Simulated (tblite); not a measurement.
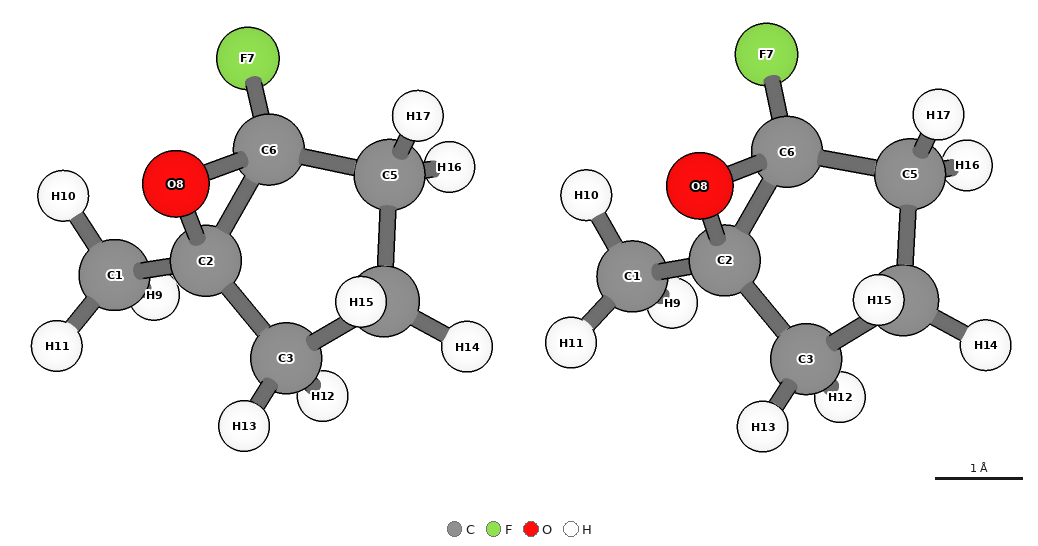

Two geometries of C$_{6}$H$_{9}$FO, drawn at one scale. One is the start of a relaxation, the other its converged end. A ball-and-stick model, seen at a tilt.

All numbers below come from GFN2-xTB geometry optimisation, gas phase in tblite 0.8.0. 

**Which geometry has the lower energy?**

The right one is the relaxed one. The F atom moves most after the best rigid fit: 0.15 Å. Largest moves by element: F 0.15 Å, H 0.09 Å, O 0.06 Å, C 0.04 Å. Some distances before and after: C–O 1.434 → 1.378 Å, C–C 1.491 → 1.520 Å, C–F 1.383 → 1.357 Å, C–C 1.488 → 1.464 Å. Among the angles between lasting bonds that change: C–C–O 117.3° → 113.0°, C–C–F 119.0° → 122.3°, C–C–O 115.0° → 117.9°. Over 51 geometry steps the energy falls by 3.73 kcal/mol. The run took 0.63 s on 1 thread of Intel(R) Xeon(R) Processor @ 2.70GHz (shared host).
